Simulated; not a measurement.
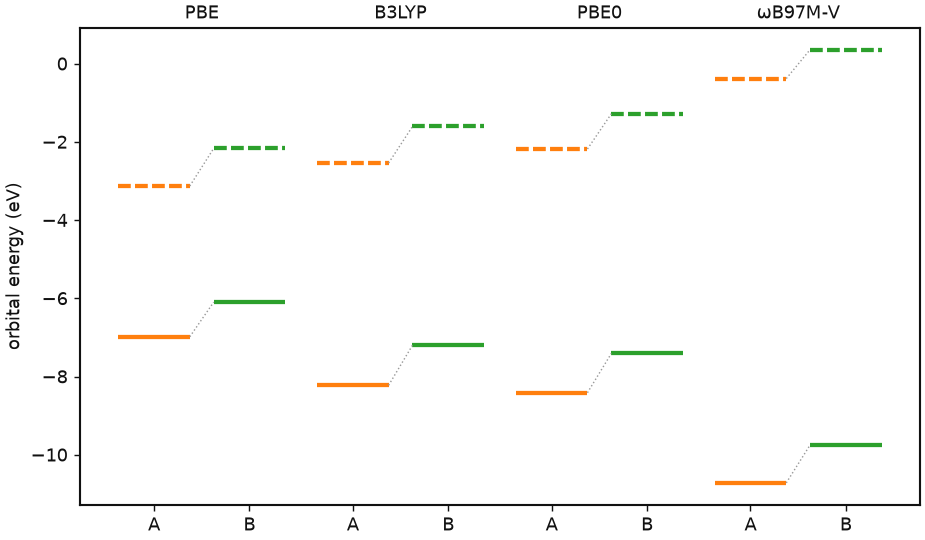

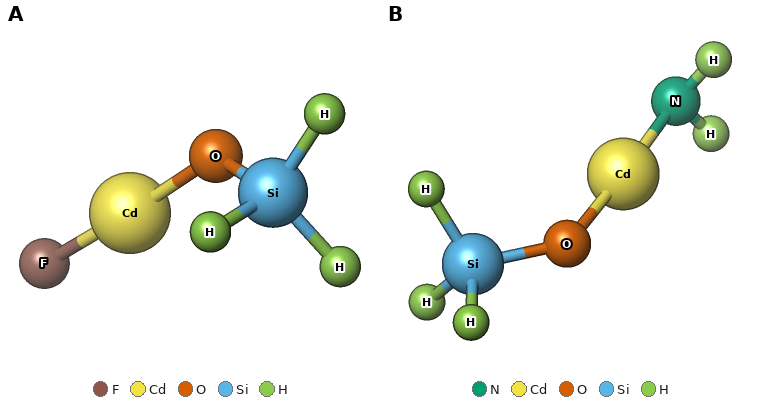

One change: A, CdSiH₃OF (SMILES [F][Cd][O][SiH3]), becomes B, CdSiNH₅O (SMILES [NH2][Cd][O][SiH3]). F on Cd is replaced by NH₂. HOMO (solid) and LUMO (dashed) computed in def2-TZVPP at PBE0-D4/def2-TZVP geometries, both minima by their frequencies, gas phase. Empty levels above zero depend strongly on the basis.

What does the change do to HOMO and LUMO?

Answer. PBE: the HOMO rises by 0.88 eV, the LUMO rises by 0.96 eV, and the separation goes from 3.86 to 3.93 eV. B3LYP: the HOMO rises by 1.02 eV, the LUMO rises by 0.93 eV, and the separation goes from 5.68 to 5.59 eV. PBE0: the HOMO rises by 1.01 eV, the LUMO rises by 0.90 eV, and the separation goes from 6.23 to 6.13 eV. ωB97M-V: the HOMO rises by 0.97 eV, the LUMO rises by 0.74 eV, and the separation goes from 10.34 to 10.11 eV.

Do the functionals agree on the effect?

Answer. They agree on the direction for both levels; the HOMO shift lies between 0.88 and 1.02 eV and the LUMO shift between 0.74 and 0.96 eV, while the separations themselves differ by up to 6.5 eV between functionals.

Known limits of this run: core potentials past krypton; one conformer of each flexible molecule.
